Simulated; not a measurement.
# Calculations on BPNH6Cl

Part 1: Relaxation

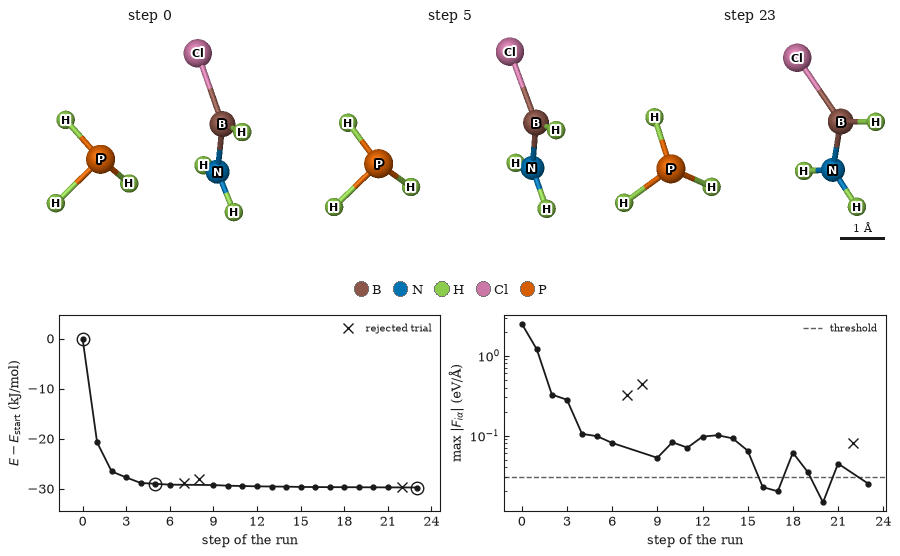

Frames of a relaxation of BPNH6Cl, marked on the history of the run. Style: ball-and-stick. Shown at a tilt.

The run was meant to prepare an end point of a later path (reaction) calculation, from a guessed geometry; whether the relaxed structure still is that end point isn't judged here.

Method: RKS PBE0/6-31G*. Settings: no spin polarisation; force threshold 0.03 eV/Å; at most 50 steps.

Question: Describe the path.

Answer: The largest move after the best rigid fit is that of an H atom, 0.89 Å. Largest moves by element: H 0.89 Å, P 0.76 Å, B 0.47 Å, N 0.36 Å, Cl 0.10 Å. Near-neighbour distances that change, for instance: B–N 1.463 → 1.387 Å, B–Cl 1.769 → 1.776 Å, H–P 1.428 → 1.424 Å. After 20 accepted moves (23 points after the start) the energy has fallen by 29.7 kJ/mol. Largest force component: 2.5 eV/Å at the start, 0.025 eV/Å at the end. The line search rejected the trial steps at points 7, 8, 22 of the run, counted from 0. The forces were under the threshold at step 16 (counted from 0), but the run went on from there. From step 0 to 5: the P atom moves most (0.56 Å), energy −29.0 kJ/mol. From step 5 to 23: an H atom moves most (0.55 Å), energy −0.74 kJ/mol.

Limits of the set-up: the start holds two separate molecules, 2.3 Å apart at their closest, whose relative position is a soft coordinate and is computed without a dispersion correction.

Part 2: Relaxation

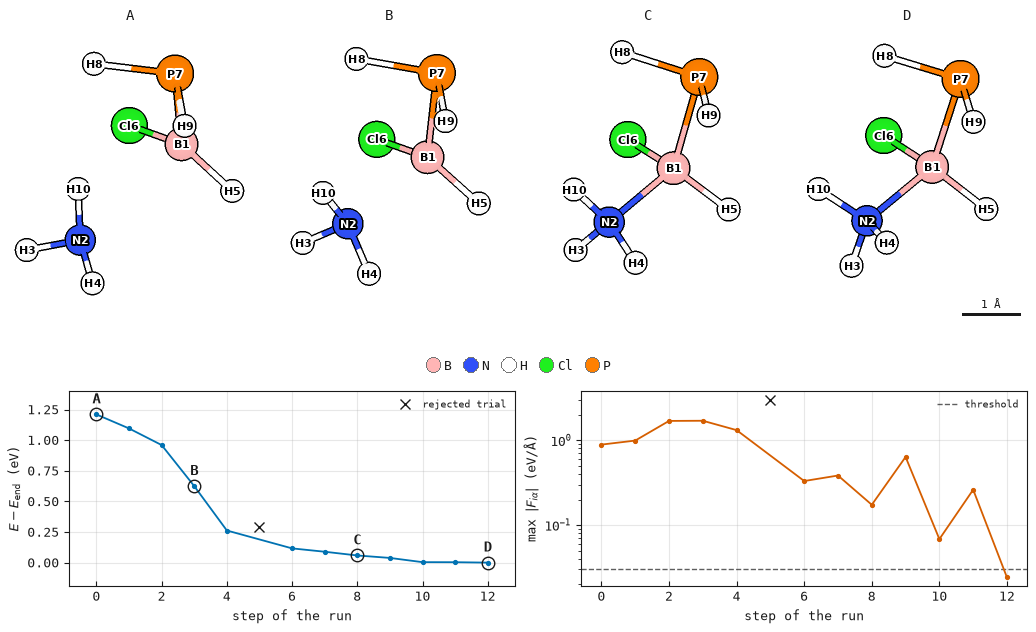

Frames of a relaxation of BPNH₆Cl, marked on the history of the run. Style: ball-and-stick. Shown from a free direction.

The run was meant to prepare an end point of a later path (reaction) calculation, from a guessed geometry; whether the relaxed structure still is that end point isn't judged here.

The calculation used RKS PBE0/6-31G*.

Input file:
```yaml
crystal:
  periodic: [false, false, false]
  atoms:
    - { symbol: B, position_ang: [-0.216338, 0.6243, -0.413394] }
    - { symbol: "N", position_ang: [-0.149859, -0.113699, 2.220052] }
    - { symbol: H, position_ang: [-0.793496, -0.815151, 2.575311] }
    - { symbol: H, position_ang: [0.627551, -0.044331, 2.870595] }
    - { symbol: H, position_ang: [0.938354, 0.400078, -0.60372] }
    - { symbol: Cl, position_ang: [-1.394617, -0.52642, -1.032956] }
    - { symbol: P, position_ang: [-0.787192, 2.371162, 0.111877] }
    - { symbol: H, position_ang: [-1.901362, 2.055864, 0.931733] }
    - { symbol: H, position_ang: [0.145764, 2.624394, 1.148365] }
    - { symbol: H, position_ang: [-0.640006, 0.798204, 2.218838] }
basis:
  gaussian: { orbitals: "6-31G*" }
hamiltonian:
  xc: pbe0
relax:
  f_tol: 0.03
  max_steps: 50
output:
  orbitals: {}
```

Launched with:
```bash
dft run input.yaml --threads 1 --pin off --max-ram 2048MiB --backend cpu --events-out ev --progress --plain --runs-dir out
```

**What happens along the run?**

Over 11 accepted moves (12 points after the start) the energy falls by 1.210 eV. The largest force component goes from 0.89 to 0.024 eV/Å. The line search rejected the trial step at point 5 of the run, counted from 0. The atom that moves furthest after the best rigid fit is H3 (0.98 Å). By element the largest moves are H 0.98 Å, B 0.69 Å, Cl 0.50 Å, N 0.44 Å, P 0.18 Å. Some distances before and after: B1–N2 2.736 → 1.630 Å, B1–Cl6 1.760 → 1.857 Å, B1–P7 1.911 → 1.969 Å, N2–H10 1.035 → 1.021 Å. New bonds form, among them: B1–N2 (2.74 → 1.63 Å). Bond angles that change, for instance: H5–B1–P7 120.4° → 112.2°, Cl6–B1–P7 119.6° → 112.2°, H5–B1–Cl6 118.0° → 112.1°. From step 0 to 3: H4 moves most (0.48 Å), energy −0.585 eV. From step 3 to 8: B and H atoms move most (0.34 Å), energy −0.566 eV. From step 8 to 12: H10 moves most (0.47 Å), energy −0.058 eV.

Part 3: Path

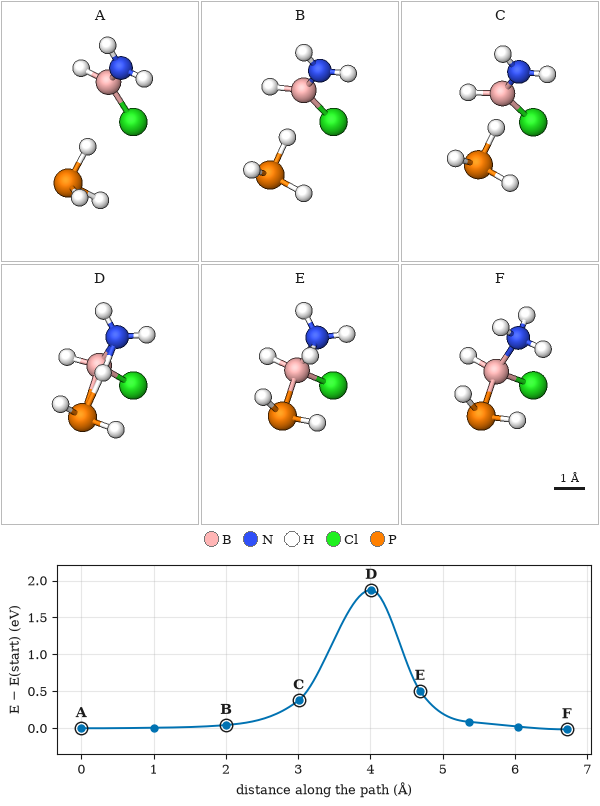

A nudged-elastic-band calculation for BPNH₆Cl, made up at the start of BNH3Cl and PH3. Images are numbered from 0 (start) to 8 (end). Frames A to F are images 0, 2, 3, 4, 5, 8. The picture is a ball-and-stick view, seen from a free direction.

Level of theory: RKS PBE0/6-31G*. Set-up: 7 movable images; climbing image; force threshold 0.05 eV/Å; iteration limit 25; starting path through a guess of the saddle point.

**Read off the barrier and say what moves.**

Breaking: H–P (1.42 → 3.12 Å). Forming: B–P (4.34 → 1.97 Å), H–N (3.16 → 1.02 Å). The energy climbs by 1.87 eV to image 4 and then falls by 1.89 eV, so the end point sits at −0.02 eV. The band converged in 18 iterations, with a climbing image at the top. At the top, the vibrational analysis gives one imaginary mode (1312i cm⁻¹), as a transition state must have.

Limits of the set-up: the start holds two separate molecules, 3.1 Å apart at their closest, whose relative position is a soft coordinate and is computed without a dispersion correction.

The run took 9.8 min on 1 thread of Intel(R) Xeon(R) Platinum 8259CL CPU @ 2.50GHz (Skylake/Cascade Lake), with other jobs on the host, peak memory 0.18 GiB.
